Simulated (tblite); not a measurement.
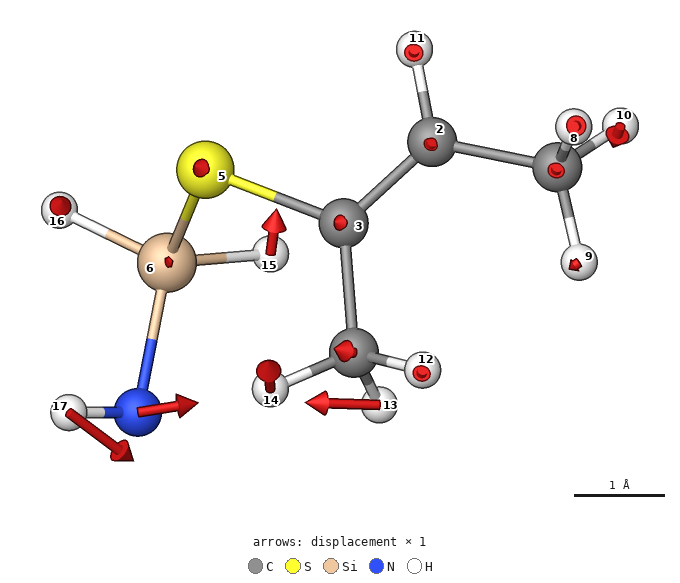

This is a relaxation of C4H10NSSi (multiplicity 2). The starting structure is drawn; red arrows show the displacements, at their true length. The two geometries are superimposed by the best rigid fit.

Style: ball-and-stick. Shown at a tilt.

Theory: GFN2-xTB geometry optimisation, gas phase (tblite). 

Question: What happened in the run?

Answer: The largest move after the best rigid fit is that of an H atom, 1.06 Å. By element the largest moves are H 1.06 Å, N 0.70 Å, C 0.33 Å, S 0.24 Å, Si 0.09 Å. Among the contacts that change: S–Si 2.140 → 2.324 Å, N–Si 1.751 → 1.647 Å, H–Si 1.487 → 1.456 Å, C–C 1.357 → 1.340 Å. Bond angles that change, for instance: N–Si–H 108.9° → 129.9°, Si–N–H 106.7° → 123.5°, S–Si–H 109.6° → 93.4°. Among other motions, groups turn about N–Si by about 35°, C–C by about 20°. Over 149 geometry steps the energy falls by 60.0 kJ/mol.

The GFN2-xTB geometry optimisation behind this (17 atoms in its input) took 1.4 s (wall time) on one thread of Arm Neoverse V1, with a peak memory of 0.17 GiB. The host was shared, so the time is rough.
